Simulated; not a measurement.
# Calculations on BNH4OCl2

**1. Relaxation**

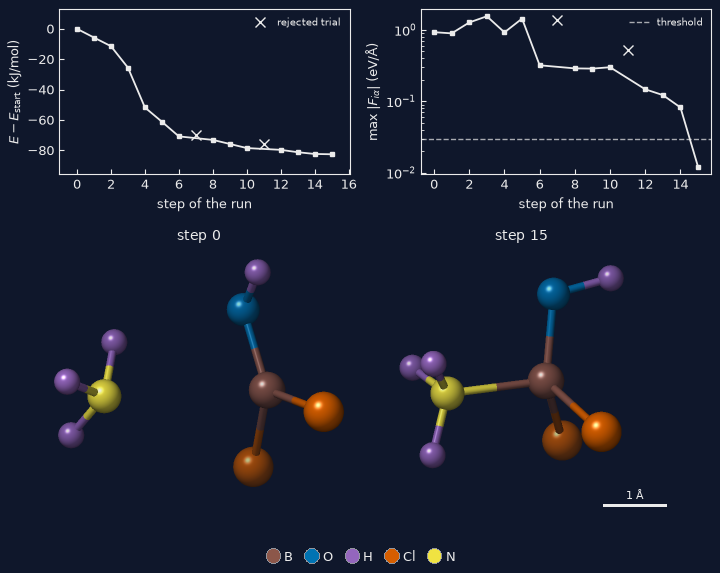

First and last geometry of a relaxation of BNH4OCl2, with the history of the run. Style: ball-and-stick. Shown at a tilt.

The run was meant to prepare an end point of a later path (reaction) calculation, from a guessed geometry; whether the relaxed structure still is that end point isn't judged here.

The calculation used an electronic-structure code, RKS r2SCAN-D4/6-31G*.

Input
```yaml
crystal:
  periodic: [false, false, false]
  atoms:
    - { symbol: B, position_ang: [-0.052298, -0.414324, 0.063891] }
    - { symbol: O, position_ang: [-0.166451, -0.543445, 1.43429] }
    - { symbol: H, position_ang: [-1.09912, -0.480968, 1.695275] }
    - { symbol: Cl, position_ang: [1.54649, -0.613511, -0.638368] }
    - { symbol: Cl, position_ang: [-1.490324, -0.310707, -0.962936] }
    - { symbol: "N", position_ang: [0.378616, 2.195172, 0.788575] }
    - { symbol: H, position_ang: [1.344866, 2.450911, 0.589227] }
    - { symbol: H, position_ang: [-0.115771, 3.050075, 1.032952] }
    - { symbol: H, position_ang: [0.405992, 1.589197, 1.629094] }
basis:
  gaussian: { orbitals: "6-31G*" }
hamiltonian:
  xc: r2scan
  dispersion: d4
relax:
  f_tol: 0.03
  max_steps: 50
```

Launched with:
```bash
dft run input.yaml --threads 2 --pin off --max-ram 3072MiB --backend cpu --events-out ev --progress --plain --runs-dir out
```

Did the run converge, and what did it change?

It converged. The energy falls by 82.6 kJ/mol in 13 accepted moves (15 points after the start). The largest force component goes from 0.93 to 0.012 eV/Å. The line search rejected the trial steps at points 7, 11 of the run, counted from 0. The atom that moves furthest after the best rigid fit is H7 (0.84 Å). Largest moves by element: H 0.84 Å, Cl 0.80 Å, B 0.75 Å, O 0.57 Å, N 0.42 Å. Some distances before and after: B1–N6 2.742 → 1.627 Å, B1–Cl4 1.758 → 1.873 Å, B1–Cl5 1.770 → 1.872 Å, B1–O2 1.381 → 1.398 Å. New bonds form, among them: B1–N6 (2.74 → 1.63 Å). Among the angles between lasting bonds that change: Cl4–B1–Cl5 120.9° → 111.1°, O2–B1–Cl5 120.9° → 116.1°, H7–N6–H9 106.3° → 109.0°.

```json
{"step": "0", "E − E(0), kJ/mol": "0.00", "largest force component, eV/Å": "0.9319", "note": ""}
{"step": "1", "E − E(0), kJ/mol": "-5.75", "largest force component, eV/Å": "0.8970", "note": ""}
{"step": "2", "E − E(0), kJ/mol": "-11.44", "largest force component, eV/Å": "1.2744", "note": ""}
{"step": "3", "E − E(0), kJ/mol": "-25.57", "largest force component, eV/Å": "1.5558", "note": ""}
{"step": "4", "E − E(0), kJ/mol": "-51.81", "largest force component, eV/Å": "0.9262", "note": ""}
{"step": "5", "E − E(0), kJ/mol": "-61.17", "largest force component, eV/Å": "1.4428", "note": ""}
{"step": "6", "E − E(0), kJ/mol": "-70.84", "largest force component, eV/Å": "0.3205", "note": ""}
{"step": "7", "E − E(0), kJ/mol": "-70.07", "largest force component, eV/Å": "1.3959", "note": "rejected"}
{"step": "8", "E − E(0), kJ/mol": "-73.14", "largest force component, eV/Å": "0.2901", "note": ""}
{"step": "9", "E − E(0), kJ/mol": "-75.81", "largest force component, eV/Å": "0.2879", "note": ""}
{"step": "10", "E − E(0), kJ/mol": "-78.52", "largest force component, eV/Å": "0.3011", "note": ""}
{"step": "11", "E − E(0), kJ/mol": "-76.04", "largest force component, eV/Å": "0.5216", "note": "rejected"}
{"step": "12", "E − E(0), kJ/mol": "-79.69", "largest force component, eV/Å": "0.1478", "note": ""}
{"step": "13", "E − E(0), kJ/mol": "-81.25", "largest force component, eV/Å": "0.1227", "note": ""}
{"step": "14", "E − E(0), kJ/mol": "-82.41", "largest force component, eV/Å": "0.0823", "note": ""}
{"step": "15", "E − E(0), kJ/mol": "-82.60", "largest force component, eV/Å": "0.0122", "note": ""}
```

Limits of the set-up: the start holds two separate molecules, 2.2 Å apart at their closest, whose relative position is a soft coordinate.

**2. Relaxation**

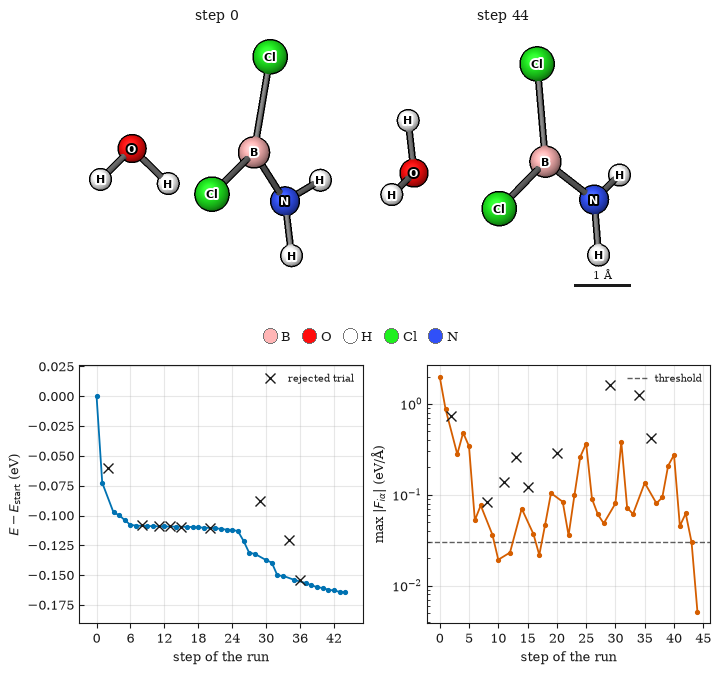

First and last geometry of a relaxation of BNH₄OCl₂, with the history of the run. The picture is a ball-and-stick view, seen from a free direction.

The run was meant to prepare an end point of a later path (reaction) calculation, from a guessed geometry; whether the relaxed structure still is that end point isn't judged here.

Computed with RKS r2SCAN-D4/6-31G* in the program. Set-up: no spin polarisation; force threshold 0.03 eV/Å; at most 50 steps.

### Did the run converge, and what did it change?

It converged. The largest move after the best rigid fit is that of an H atom, 1.52 Å. Largest moves by element: H 1.52 Å, O 0.48 Å, N 0.44 Å, Cl 0.39 Å, B 0.21 Å. Near-neighbour distances that change, for instance: B–N 1.477 → 1.388 Å, B–Cl 1.758 → 1.781 Å, H–O 0.987 → 0.969 Å. Among the angles between lasting bonds that change: B–N–H 119.5° → 122.0°, B–N–H 119.7° → 122.0°, Cl–B–Cl 121.4° → 119.1°. After 35 accepted moves (44 points after the start) the energy has fallen by 0.164 eV. The largest force component goes from 2 to 0.0052 eV/Å. The line search rejected the trial steps at points 2, 8, 11, 13, 15, 20, 29, 34 and more of the run, counted from 0. The forces were under the threshold at step 10 (counted from 0), but the run went on from there.

Limits of the set-up: the start holds two separate molecules, 2.3 Å apart at their closest, whose relative position is a soft coordinate.

**3. Path**

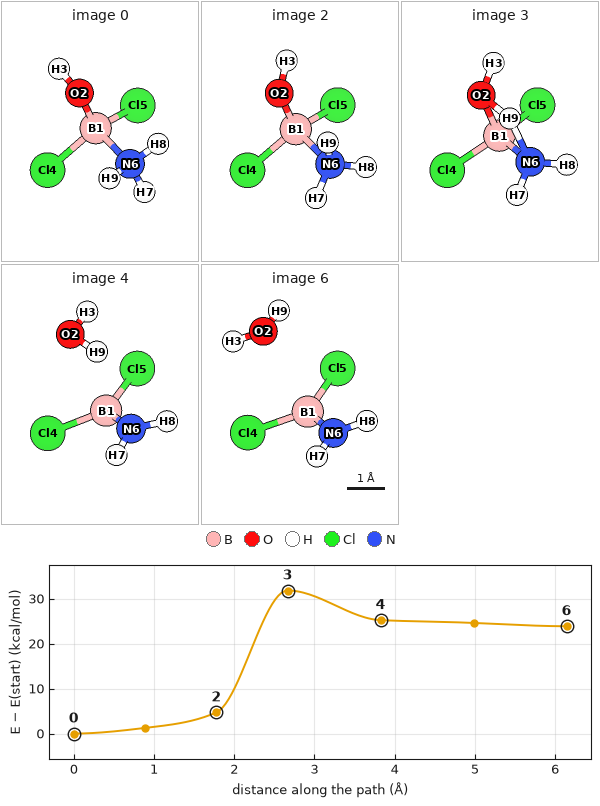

A search for the minimum-energy path of BNH₄OCl₂ by the nudged elastic band. Images are numbered from 0 (start) to 6 (end). The picture is a ball-and-stick view, seen from a free direction.

The calculation used RKS r2SCAN-D4/6-31G*. Settings: 5 movable images; climbing image; force threshold 0.05 eV/Å; iteration limit 60; starting path through a guess of the saddle point.

Question: What happens along the path, and what is the barrier?

Answer: Breaking: B1–O2 (1.40 → 1.60 at the top → 2.81 Å), N6–H9 (1.02 → 1.42 at the top → 3.67 Å). Forming: O2–H9 (2.57 → 1.16 at the top → 0.97 Å). Forward barrier 31.8 kcal/mol, backward barrier 8.0 kcal/mol, with image 3 at the top; the reaction energy is +23.9 kcal/mol. The band is converged. At the top, the vibrational analysis gives one imaginary mode (1093i cm⁻¹), as a transition state must have.

Wall time of the runs: r2SCAN-D4/6-31G* vibrational analysis, 89 s; r2SCAN-D4/6-31G* relaxation (2 runs, 9 atoms), 55 s to 2.3 min each; r2SCAN-D4/6-31G* path search (9 atoms), 6.4 min. They ran on 2 threads of Arm Neoverse V2. Each time covers all that its run computed. The hosts were shared with other jobs. The program was a development build.
